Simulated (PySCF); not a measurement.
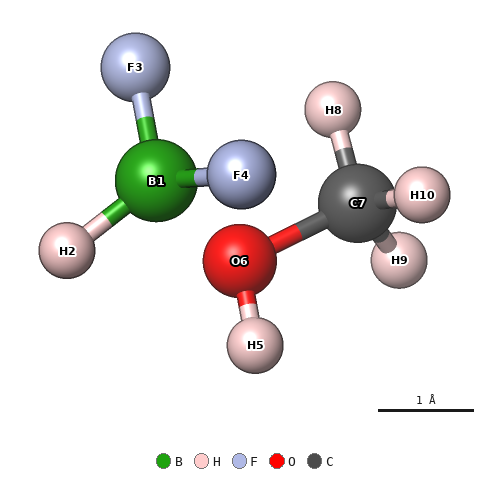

Figure 1. The input geometry of run A (ball-and-stick view, seen at a tilt; atoms are numbered from 1 in the order of the input). Bond lengths as drawn: B–F 1.36 to 1.37 Å, B–H 1.21 Å, C–H 1.09 Å, C–O 1.44 Å and H–O 0.96 Å.

# What a change does: single-point calculation on CH5BF2O

System: CH5BF2O.
Method of run A: RKS r2SCAN-D4/def2-TZVPP, density fitting (PySCF 2.14.0).

The geometry comes from this level: PBE0-D4/def2-TZVP. Text and figures count atoms from 1; the logs count them from 0 in places.

## The input, run A
```python
import json, numpy as np
from pyscf import gto, scf, dft, mp, cc
EV, BOHR = 27.211386245988, 0.529177210903
mol = gto.M(atom="""
B -0.632310 -0.258889 -1.242410
H -0.149883 -0.040027 -2.325656
F -1.736298 0.444001 -0.886090
F -0.657009 -1.566294 -0.845742
H 1.397587 0.004842 -0.435660
O 0.556641 0.420035 -0.213329
C 0.301406 0.299816 1.198282
H -0.649705 0.794324 1.373064
H 1.095459 0.808290 1.743378
H 0.233678 -0.749656 1.484504
""", basis="def2-tzvpp", charge=0, spin=0, max_memory=8670, verbose=0)
def mean_field(mol, dm=None):
    mf = dft.RKS(mol, xc="r2scan").density_fit()
    mf.conv_tol = 1e-9; mf.grids.level = 4
    mf.kernel(dm0=dm)
    if not mf.converged: mf = mf.newton().run(mf.mo_coeff, mf.mo_occ)
    assert mf.converged
    return mf
def d4(mol):
    from pyscf.dispersion.dftd4 import DFTD4Dispersion
    real = gto.M(atom=[(mol.atom_pure_symbol(i), mol.atom_coord(i)) for i in range(10)], unit='B', charge=mol.charge, spin=None, basis='def2-svp', verbose=0)
    r = DFTD4Dispersion(real, xc="r2scan", atm=True).get_dispersion(grad=True); return r["energy"], r["gradient"]
def energy_and_gradient(mol, dm=None):
    mf = mean_field(mol, dm); e, g = d4(mol)
    return mf, (mf.e_tot + e) * EV, (mf.nuc_grad_method().kernel()[:10] + g) * EV / BOHR
out = {}
mf = mean_field(mol); e = d4(mol)[0]
out.update(energy=(mf.e_tot + e) * EV, converged=True, dispersion=e * EV)
out['s2'] = mf.spin_square()[0]; out['nelec'] = mol.nelec
print(f"Total energy {out['energy']:.6f} eV, <S^2> {out['s2']:.4f}")
json.dump(out, open("out.json", "w"), default=float)
```

Command:
```bash
OMP_NUM_THREADS=4 python run.py
```

Hardware: 4 threads of AMD EPYC, 180 GiB of memory available, shared host.

## Output (run A)
```
Total energy -9278.406607 eV, <S^2> 0.0000
```

The input of run B differs as follows (lines with − go, lines with + come):
```diff
-    mf = dft.RKS(mol, xc="r2scan").density_fit()
+    mf = dft.RKS(mol, xc="pbe").density_fit()
-    r = DFTD4Dispersion(real, xc="r2scan", atm=True).get_dispersion(grad=True); return r["energy"], r["gradient"]
+    r = DFTD4Dispersion(real, xc="pbe", atm=True).get_dispersion(grad=True); return r["energy"], r["gradient"]
```

Predict how the results change.

The total energies belong to different models, so their difference says nothing on which is more stable or more accurate. The functional changes from r2SCAN to PBE. On the same kind of shared host run B took about 0.57 times as long.

## Output (run B)
```
Total energy -9272.715699 eV, <S^2> 0.0000
```

## The two runs side by side

| quantity | run A | run B |
| --- | --- | --- |
| outcome | converged | converged |
| total energy (hartree) | −340.975154 | −340.766017 |
| basis functions | 225 | 225 |
| wall time (shared host) | 48 s | 27 s |
